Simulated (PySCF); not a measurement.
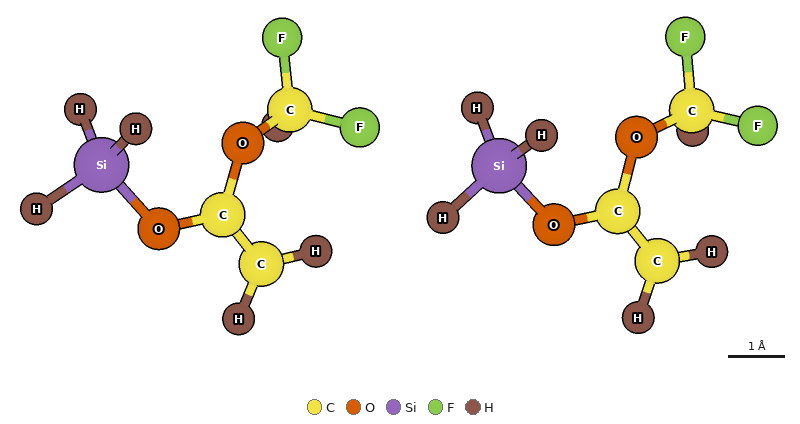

Two geometries of C3H6F2O2Si, drawn at one scale. One is the start of a relaxation, the other its converged end. A ball-and-stick model, seen from a free direction.

These are results of PBE0-D3(BJ)/def2-SVP geometry optimisation, gas phase (PySCF 2.14.0, density-fitted response routines), not measurements. 

Question: Which geometry has the lower energy?

Answer: The left one is the relaxed one. The start comes from GFN2-xTB. Its atoms were then displaced at random by about 0.01 Å. An H atom moves most after the best rigid fit: 0.29 Å. Largest moves by element: H 0.29 Å, F 0.23 Å, O 0.22 Å, C 0.13 Å, Si 0.07 Å. Some distances before and after: H–Si 1.435 → 1.485 Å, C–C 1.292 → 1.336 Å, C–O 1.398 → 1.371 Å, H–Si 1.463 → 1.490 Å. Among the angles between lasting bonds that change: O–Si–H 97.4° → 103.3°, H–Si–H 116.1° → 110.6°, H–C–H 114.4° → 119.9°. Over 9 geometry steps the energy falls by 23.2 kJ/mol.

Cost: the PBE0-D3(BJ)/def2-SVP geometry optimisation behind this (14 atoms in its input) took 4.1 min on one thread of Intel Xeon at 2.5 GHz, with a peak memory of 0.58 GiB. The host was shared with other jobs, which can slow a run.
